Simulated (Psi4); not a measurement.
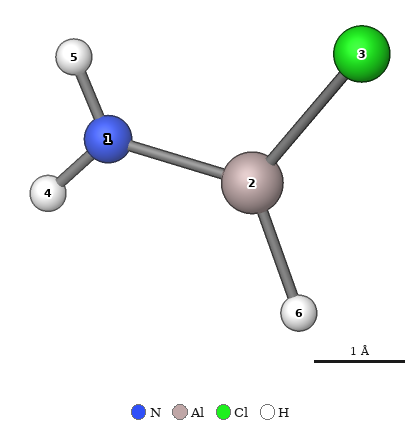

Figure 1. The structure as given in the input (ball-and-stick view, seen at a tilt; atoms are numbered from 1 in the order of the input). Sticks mark near contacts. Bond lengths as drawn: Al–Cl 2.10 Å, Al–H 1.57 Å, Al–N 1.76 Å and H–N 1.01 Å.

Excited-state calculation of AlNH$_{3}$Cl (part 1 of 4)

- system: AlNH$_{3}$Cl, SMILES [NH2][AlH][Cl]
- method: TDHF/DZP, RHF (Psi4 1.11)

The geometry comes from this level: PBE0-D4/def2-TZVP.

**Output**
```
Psi4 1.11 release

   => Loading Basis Set <=

    Name: DZP
    Role: ORBITAL
    Keyword: BASIS

         ---------------------------------------------------------
                                   SCF
                              RHF Reference
                        1 Threads,   1525 MiB Core
         ---------------------------------------------------------

  ==> Geometry <==

    Molecular point group: c1
    Full point group: C1

    Geometry (in Angstrom), charge = 0, multiplicity = 1:

       Center              X                  Y                   Z               Mass
    ------------   -----------------  -----------------  -----------------  -----------------
         N            0.000000610950     0.806850864744    -1.825141095811    14.003074004430
         AL           0.000000610950     0.806850864744    -0.069183095811    26.981538530000
         CL           0.000000610950    -1.054060244082     0.900579397932    34.968852682000
         H           -0.000019567254     1.638596149854    -2.393012902900     1.007825032230
         H           -0.000174418299    -0.017961001922    -2.402904790945     1.007825032230
         H            0.000147942075     2.140739304381     0.759526488805     1.007825032230

  Running in c1 symmetry.

  Rotational constants: A =      0.76486  B =      0.12204  C =      0.10525 [cm^-1]
  Rotational constants: A =  22929.89121  B =   3658.81443  C =   3155.33287 [MHz]
  Nuclear repulsion =  128.961915444554307

  Charge       = 0
  Multiplicity = 1
  Electrons    = 40
  Nalpha       = 20
  Nbeta        = 20

  ==> Algorithm <==

  SCF Algorithm Type is DF.
  DIIS enabled.
  MOM disabled.
  Fractional occupation disabled.
  Guess Type is SAD.
  Energy threshold   = 1.00e-06
  Density threshold  = 1.00e-06
  Integral threshold = 1.00e-12

  ==> Primary Basis <==

  Basis Set: DZP
    Blend: DZP
    Number of shells: 38
    Number of basis functions: 79
    Number of Cartesian functions: 79
    Spherical Harmonics?: false
    Max angular momentum: 2

   => Loading Basis Set <=

    Name: (DZP AUX)
    Role: JKFIT
    Keyword: DF_BASIS_SCF

  ==> Integral Setup <==

  DFHelper Memory: AOs need 0.024 GiB; user supplied 1.118 GiB.
  SCF_SUBTYPE=INCORE selected. In-core MEM_DF algorithm will be used.
  Using in-core AOs.

  ==> MemDFJK: Density-Fitted J/K Matrices <==

    J tasked:                   Yes
    K tasked:                   Yes
    wK tasked:                   No
    Memory [MiB]:              1144
    Algorithm:                 Core
    Schwarz Cutoff:           1E-12
    Mask sparsity (%):       5.2235
    Fitting Condition:        1E-10

   => Auxiliary Basis Set <=

  Basis Set: (DZP AUX)
    Blend: DEF2-UNIVERSAL-JKFIT
    Number of shells: 119
    Number of basis functions: 463
    Number of Cartesian functions: 463
    Spherical Harmonics?: false
    Max angular momentum: 4

  Minimum eigenvalue in the overlap matrix is 4.1018426888E-03.
  Reciprocal condition number of the overlap matrix is 6.9372690507E-04.
    Using symmetric orthogonalization.

  ==> Pre-Iterations <==

  SCF Guess: Superposition of Atomic Densities via on-the-fly atomic UHF (no occupation information).

   -------------------------
    Irrep   Nso     Nmo
   -------------------------
     A         79      79
   -------------------------
    Total      79      79
   -------------------------

  ==> Iterations <==

                           Total Energy        Delta E     RMS |[F,P]|

   @DF-RHF iter SAD:  -756.86165302242739   -7.56862e+02   0.00000e+00
   @DF-RHF iter   1:  -757.60642042810946   -7.44767e-01   5.97683e-03 DIIS/ADIIS
   @DF-RHF iter   2:  -757.67501865371321   -6.85982e-02   3.37923e-03 DIIS/ADIIS
   @DF-RHF iter   3:  -757.70458388605005   -2.95652e-02   3.61980e-04 DIIS/ADIIS
   @DF-RHF iter   4:  -757.70514287594938   -5.58990e-04   1.14489e-04 DIIS/ADIIS
   @DF-RHF iter   5:  -757.70519515421438   -5.22783e-05   2.07510e-05 DIIS
   @DF-RHF iter   6:  -757.70519793757944   -2.78337e-06   5.49691e-06 DIIS
   @DF-RHF iter   7:  -757.70519819486231   -2.57283e-07   1.60806e-06 DIIS
   @DF-RHF iter   8:  -757.70519822247729   -2.76150e-08   4.64587e-07 DIIS
  Energy and wave function converged.

  ==> Post-Iterations <==

    Orbital Energies [Eh]
    ---------------------

    Doubly Occupied:

       1A   -104.812854     2A    -58.492403     3A    -15.537702
       4A    -10.536096     5A     -8.001758     6A     -8.000196
       7A     -8.000073     8A     -4.908539     9A     -3.222997
      10A     -3.222464    11A     -3.221089    12A     -1.119411
      13A     -1.068173    14A     -0.651386    15A     -0.613706
      16A     -0.522390    17A     -0.475391    18A     -0.461723
      19A     -0.443148    20A     -0.410512

    Virtual:

      21A      0.092972    22A      0.141701    23A      0.166853
      24A      0.251690    25A      0.302370    26A      0.315360
      27A      0.345282    28A      0.527971    29A      0.540823
      30A      0.584127    31A      0.625561    32A      0.641342
      33A      0.686678    34A      0.692364    35A      0.759940
      36A      0.777285    37A      0.886342    38A      0.924651
      39A      0.939991    40A      0.960481    41A      1.002821
      42A      1.074712    43A      1.139806    44A      1.167154
      45A      1.168733    46A      1.202308    47A      1.209606
      48A      1.232901    49A      1.257308    50A      1.526335
      51A      1.619862    52A      1.685698    53A      1.988225
      54A      2.051189    55A      2.166598    56A      2.218926
      57A      2.256211    58A      2.326651    59A      2.471880
      60A      2.647657    61A      2.696403    62A      2.797095
      63A      2.801666    64A      3.154636    65A      3.540946
      66A      3.640771    67A      4.061739    68A      4.279038
      69A      5.295648    70A      5.568004    71A      5.719446
      72A      6.547925    73A      6.573537    74A      6.649429
      75A      7.981750    76A     14.840426    77A     35.771648
      78A    128.402802    79A    229.389513

    Final Occupation by Irrep:
              A
    DOCC [    20 ]
    NA   [    20 ]
    NB   [    20 ]

  @DF-RHF Final Energy:  -757.70519822247729

   => Energetics <=

    Nuclear Repulsion Energy =            128.9619154445543074
    One-Electron Energy =               -1305.8901959555259964
    Two-Electron Energy =                 419.2230822884944814
    Total Energy =                       -757.7051982224772928

Computation Completed

Properties will be evaluated at   0.000000,   0.000000,   0.000000 [a0]

Properties computed using the SCF density matrix

 Multipole Moments:

 ------------------------------------------------------------------------------------
     Multipole            Electronic (a.u.)      Nuclear  (a.u.)        Total (a.u.)
 ------------------------------------------------------------------------------------

 L = 1.  Multiply by 2.5417464519 to convert [e a0] to [Debye]
 Dipole X            :         -0.0001761           -0.0000443           -0.0002204
 Dipole Y            :         -3.1550353            3.7404627            0.5854274
 Dipole Z            :          3.7737895           -4.5389509           -0.7651614
 Magnitude           :                                                    0.9634299

 ------------------------------------------------------------------------------------

	total time  =          1 seconds =       0.02 minutes

******************************************************************************************
**********                               WARNING                                **********
**********       The names of excited state variables changed between 1.5       **********
**********     and 1.6. For a quick solution, remove the symmetry specifier     **********
**********   from the variable name. For full details, see 'Notes on Psivars'   **********
**********                        in the documentation.                         **********
******************************************************************************************

         ---------------------------------------------------------
                         TDSCF excitation energies
         ---------------------------------------------------------

  ==> Options <==

     Residual threshold  : 1.0000e-04
     Initial guess       : denominators
     Reference           : RHF
     Solver type         : RPA (Hamiltonian)

  ==> Requested Excitations <==

      6 triplet states with A symmetry

  ==> Seeking the lowest 6 triplet states with A symmetry

                        Generalized Hamiltonian Solver

  ==> Options <==

    Max number of iterations        = 60
    Eigenvector tolerance           = 1.0000e-04
    Max number of expansion vectors = 1200

  => Iterations <=
                              Max[D[value]]     Max[|R|]   # vectors
  HamiltonianSolver iter   1:   3.45361e-01  2.41694e-01     24
  HamiltonianSolver iter   2:   3.33405e-02  9.12344e-02     36
  HamiltonianSolver iter   3:   4.09192e-03  4.05906e-02     48
  HamiltonianSolver iter   4:   4.40401e-04  1.26635e-02     60
  HamiltonianSolver iter   5:   4.31279e-05  4.61732e-03     72
  HamiltonianSolver iter   6:   3.50050e-06  1.23801e-03     84
  HamiltonianSolver iter   7:   2.40996e-07  3.55547e-04     94
  HamiltonianSolver iter   8:   1.78412e-08  9.48422e-05    102      Converged

******************************************************************************************
**********                               WARNING                                **********
**********  Length-gauge rotatory strengths are **NOT** gauge-origin invariant  **********
******************************************************************************************

                                    Excitation Energy         Total Energy        Oscillator Strength             Rotatory Strength
     #   Sym: GS->ES (Trans)        au              eV              au          au (length)    au (velocity)    au (length)    au (velocity)
    ---- -------------------- --------------- --------------- --------------- --------------- --------------- --------------- ---------------
     1        A->A (3 A)       0.23410         6.37022        -757.47110       0.0000          0.0000          0.0000         -0.0000
     2        A->A (3 A)       0.25598         6.96550        -757.44922       0.0000          0.0000          0.0000         -0.0000
     3        A->A (3 A)       0.28216         7.67799        -757.42304       0.0000          0.0000          0.0000         -0.0000
     4        A->A (3 A)       0.28892         7.86193        -757.41628       0.0000          0.0000          0.0000         -0.0000
     5        A->A (3 A)       0.32066         8.72558        -757.38454       0.0000          0.0000          0.0000         -0.0000
     6        A->A (3 A)       0.32632         8.87968        -757.37888       0.0000          0.0000          0.0000         -0.0000

Contributing excitations and de-excitations
Only contributions with abs(coeff) > 1.00e-01 will be printed:

Excited State    1 (3 A):   0.23410 au   194.63 nm f = 0.0000
  Sums of squares: Xssq =  1.020250e+00; Yssq =  2.025032e-02; Xssq - Yssq =  1.000000e+00
     18a  ->  21a     0.128548 ( 1.652%)
     20a  ->  21a     0.959049 (91.978%)
     20a  ->  33a     0.186145 ( 3.465%)
     20a  ->  35a     0.137725 ( 1.897%)

Excited State    2 (3 A):   0.25598 au   178.00 nm f = 0.0000
  Sums of squares: Xssq =  1.007018e+00; Yssq =  7.017902e-03; Xssq - Yssq =  1.000000e+00
     18a  ->  22a     0.119474 ( 1.427%)
     20a  ->  22a     0.845938 (71.561%)
     20a  ->  23a     0.427900 (18.310%)
     20a  ->  24a     0.119537 ( 1.429%)
     20a  ->  26a     0.118956 ( 1.415%)

Excited State    3 (3 A):   0.28216 au   161.48 nm f = 0.0000
  Sums of squares: Xssq =  1.003190e+00; Yssq =  3.189507e-03; Xssq - Yssq =  1.000000e+00
     16a  ->  21a    -0.190107 ( 3.614%)
     17a  ->  21a    -0.550290 (30.282%)
     19a  ->  21a    -0.788842 (62.227%)

Excited State    4 (3 A):   0.28892 au   157.70 nm f = 0.0000
  Sums of squares: Xssq =  1.016830e+00; Yssq =  1.683024e-02; Xssq - Yssq =  1.000000e+00
     16a  ->  22a     0.153245 ( 2.348%)
     16a  ->  24a    -0.115692 ( 1.338%)
     17a  ->  22a     0.467151 (21.823%)
     17a  ->  24a    -0.279125 ( 7.791%)
     17a  ->  27a     0.160440 ( 2.574%)
     19a  ->  22a     0.688933 (47.463%)
     19a  ->  23a    -0.160518 ( 2.577%)
     19a  ->  24a    -0.253581 ( 6.430%)
     19a  ->  27a     0.178928 ( 3.202%)

Excited State    5 (3 A):   0.32066 au   142.09 nm f = 0.0000
  Sums of squares: Xssq =  1.003916e+00; Yssq =  3.915542e-03; Xssq - Yssq =  1.000000e+00
     16a  ->  22a     0.151338 ( 2.290%)
     18a  ->  21a    -0.947676 (89.809%)
     20a  ->  21a     0.127671 ( 1.630%)

Excited State    6 (3 A):   0.32632 au   139.63 nm f = 0.0000
  Sums of squares: Xssq =  1.003774e+00; Yssq =  3.774400e-03; Xssq - Yssq =  1.000000e+00
     16a  ->  21a     0.196582 ( 3.864%)
     17a  ->  21a    -0.138001 ( 1.904%)
     18a  ->  22a    -0.746397 (55.711%)
     18a  ->  23a     0.357604 (12.788%)
     20a  ->  22a     0.242353 ( 5.874%)
     20a  ->  23a    -0.350874 (12.311%)
     20a  ->  26a    -0.161120 ( 2.596%)

******************************************************************************************
**********                               WARNING                                **********
**********       The names of excited state variables changed between 1.5       **********
**********     and 1.6. For a quick solution, remove the symmetry specifier     **********
**********   from the variable name. For full details, see 'Notes on Psivars'   **********
**********                        in the documentation.                         **********
******************************************************************************************
```

Time and hardware: the Psi4 run behind this (6 atoms in its input) took 2.5 s (wall time) on one thread of Intel Xeon 6975P-C (Granite Rapids). Command: `psi4 -i input.dat -o output.dat -n 1`. The host was shared with other jobs, which can slow a run.
